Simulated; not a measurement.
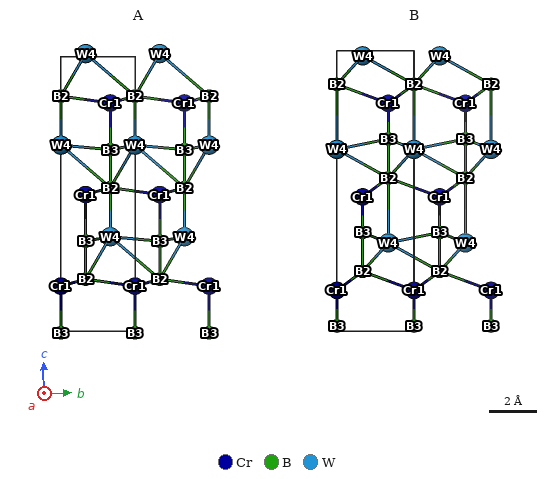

Two geometries of crystalline CrB2W (a generated structure, set up in R3m) (coarse preliminary run), drawn at one scale. One is the start of a relaxation, the other its converged end. A ball-and-stick model of the conventional cell (3 times the calculation's cell), repeated 1 × 2 × 1 with one cell outlined, seen along the a axis. Lengths and directions refer to the drawn axes.

The calculation used an electronic-structure code, DFT PBE, scalar-relativistic, plane waves, PAW. Settings: plane-wave cutoff 420 eV; k-point mesh 6 × 6 × 6; occupations gaussian; smearing width 0.1 eV; collinear spin; cell and atoms relaxed; force threshold 0.04 eV/Å; at most 70 steps.

Which one is relaxed?

Structure A is the relaxed one. Over 10 accepted moves (11 points after the start) the energy falls by 673 meV per atom. Largest force component: 12 eV/Å at the start, 0.028 eV/Å at the end. Pressure: −7.26 GPa at the start and −0.25 GPa at the end. The SCF was repeated once at an unchanged geometry on a basis and grid sized afresh for the cell, which shifted the energy by 0.8 meV per atom at most. The atom that moves furthest relative to the cell is W4 (0.35 Å along +c). By element the largest moves are W 0.35 Å, B 0.29 Å, Cr 0.22 Å. The drawn cell changes as follows: a = b 3.860 → 3.712 Å (−3.8 %), c 12.167 → 11.911 Å (−2.1 %); the volume changes by −9.4 %. Among the contacts that change: B2–W4 2.818 → 2.128 Å, Cr1–B3 1.543 → 2.022 Å, B2–W4 (another image) 2.549 → 2.826 Å, Cr1–B2 2.376 → 2.164 Å. Bond angles that change, for instance: B2–B3–W4 78.5° → 95.2°, Cr1–B3–W4 101.5° → 84.8°, B2–Cr1–B3 110.3° → 98.0°. The space group stays R3m (No. 160). The run took 2.9 min on 1 thread of Arm Neoverse V1 (shared host), peak memory 0.41 GiB.
